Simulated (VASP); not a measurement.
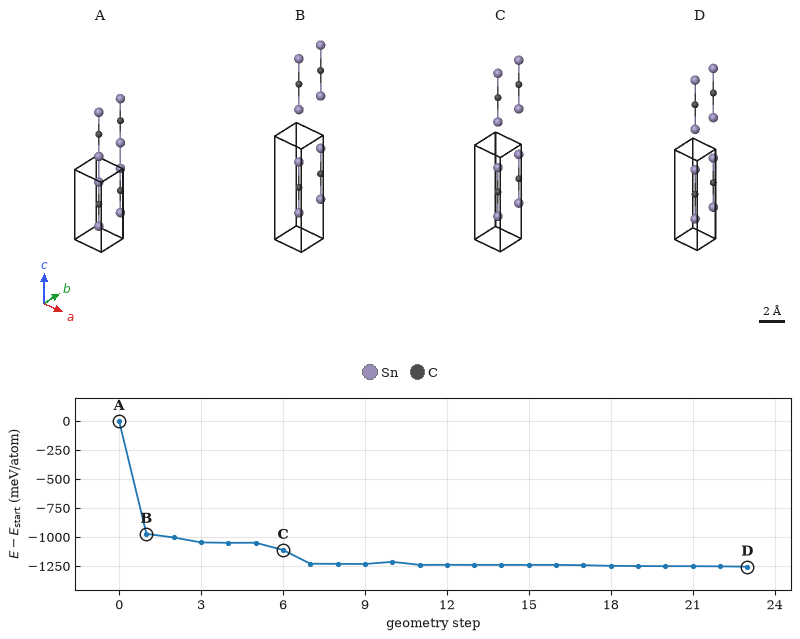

Frames of a relaxation of solid Sn2C (a generated structure, set up in Cmmm), marked on the history of the run. A ball-and-stick model of the cell of the calculation, repeated 1 × 2 × 2 with one cell outlined, seen slightly off an axis.

The run lets cell and atoms move.

Level of theory: VASP, Kohn-Sham DFT of a periodic cell, PBE, VASP PAW PBE potentials, recommended.

Input file:
```
SYSTEM = Sn2C
  ALGO = Fast
  EDIFF = 1E-4
  EDIFFG = -0.08
  ENCUT = 520
  GGA = PE
  IBRION = 2
  ISIF = 3
  ISMEAR = 0
  LASPH = .TRUE.
  LCHARG = .FALSE.
  LREAL = .FALSE.
  LWAVE = .FALSE.
  NELM = 60
  NSW = 24
  PREC = Normal
  SIGMA = 0.15
```

Launched with:
```bash
cat potpaw_PBE.64/Sn_d/POTCAR potpaw_PBE.64/C/POTCAR > POTCAR
mpirun -np 1 vasp_std > vasp.out
```

Describe the path.

The relaxation stopped without meeting its thresholds, so the last structure isn't shown to be converged. Over 23 geometry steps the energy falls by 1255 meV per atom. The largest force component goes from 8.6 to 0.2 eV/Å. The pressure goes from 20.46 to −0.15 GPa. The largest moves relative to the cell, 0.32 Å, are those of Sn atoms. C stays in place. The drawn cell changes as follows: a = b 3.948 → 3.382 Å (−14.3 %), c 5.903 → 7.577 Å (+28.4 %), γ 120.9° → 121.8°; the volume changes by −6.7 %. Near-neighbour distances that change, for instance: Sn–Sn 2.168 → 3.417 Å, C–Sn 1.867 → 2.080 Å. Near contacts open: Sn–Sn (2.17 → 3.42 Å). The space group stays Cmmm (No. 65). From step 0 to 1: Sn atoms move most (0.61 Å), volume +49.0 %, energy −972 meV per atom. From step 1 to 6: Sn atoms move most (0.10 Å), volume −15.5 %, energy −138 meV per atom. From step 6 to 23: Sn atoms move most (0.12 Å), volume −25.9 %, energy −144 meV per atom.

The PBE cell relaxation behind this (3 atoms in its input) lasted 5.1 min of wall time on one MPI rank of Intel Xeon Platinum 8375C (Ice Lake). The host was shared with other jobs.
